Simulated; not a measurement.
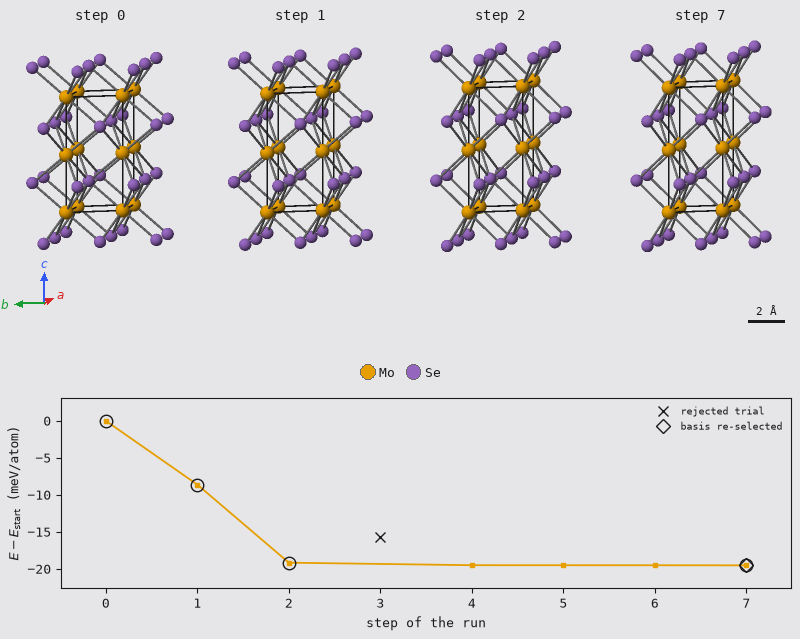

Frames of a relaxation of a crystal of MoSe (built on the nickel arsenide type), marked on the history of the run. Style: ball-and-stick. Shown: the cell of the calculation, from a free direction.

Computed with DFT PBEsol, scalar-relativistic, plane waves, PAW.

The input:
```yaml
crystal:
  lattice:
    - [3.3904979266, 0.0, 0.0]
    - [-1.6952489633, 2.9362573359, 0.0]
    - [0.0, 0.0, 6.5745001832]
  atoms:
    - { symbol: Mo, position: [0.0, 0.0, 0.0] }
    - { symbol: Mo, position: [0.0, 0.0, 0.5] }
    - { symbol: Se, position: [0.3333333333, 0.6666666667, 0.25] }
    - { symbol: Se, position: [0.6666666667, 0.3333333333, 0.75] }
basis:
  ecutwfc: 420
kpoints:
  mp_grid: { grid: [12, 12, 6] }
hamiltonian:
  xc: pbesol
scf:
  occupations: { method: gaussian, width: 0.1 }
output:
  forces: true
  stress: true
  eigenvalues: true
relax:
  adjacent_minimum: "off"
  f_tol: 0.01
  max_steps: 80
  cell: { stress_tol: 0.05 }
```

Launched with:
```bash
dft run input.yaml --threads 1 --pin off --max-ram 2560MiB --backend cpu --events-out ev --progress --plain --runs-dir out
```

> Describe the path.

The atoms keep their places relative to the cell (all moves are under 0.005 Å). Cell: a = b 3.390 → 3.228 Å (−4.8 %), c 6.574 → 7.114 Å (+8.2 %). Volume −1.9 %. Some distances before and after: Mo1–Se3 2.556 → 2.576 Å. Among the angles between lasting bonds that change: Mo1–Se3–Mo2 80.0° → 87.3°, Se3–Mo1–Se3 83.1° → 77.6°, Se3–Mo1–Se4 96.9° → 102.4°. The space group stays P6_3/mmc (No. 194). The energy falls by 19.5 meV per atom in 5 accepted moves (7 points after the start). All forces vanish by symmetry, so only the cell relaxes. Pressure: 0.29 GPa at the start and 0.01 GPa at the end. The line search rejected the trial step at point 3 of the run, counted from 0. At 1 point the geometry stayed and the basis and grid were re-selected for the new cell (energy shift of less than 0.05 meV per atom at most each time). Energy changes below include the shifts from bases selected anew. From step 0 to 1: volume −0.9 %, energy −8.6 meV per atom. From step 1 to 2: volume −0.5 %, energy −10.5 meV per atom. From step 2 to 7: volume −0.6 %, energy −0.4 meV per atom.

| step | E − E(0), meV/atom | pressure, GPa | volume, Å³/atom | note |
| --- | --- | --- | --- | --- |
| 0 | 0.00 | 0.29 | 16.363 |  |
| 1 | -8.62 | 0.53 | 16.221 |  |
| 2 | -19.15 | -0.83 | 16.144 |  |
| 3 | -15.70 | 2.34 | 15.785 | rejected |
| 4 | -19.49 | 0.09 | 16.050 |  |
| 5 | -19.50 | -0.08 | 16.057 |  |
| 6 | -19.50 | 0.00 | 16.053 |  |
| 7 | -19.51 | 0.01 | 16.053 | same geometry, new basis |

Cost: a run of the PBEsol cell relaxation behind this (4 atoms in its input) took 2.4 min (wall time) on one thread of AMD EPYC (Zen 3), with a peak memory of 0.47 GiB. The host was shared, so the time is rough. The program was a development build.
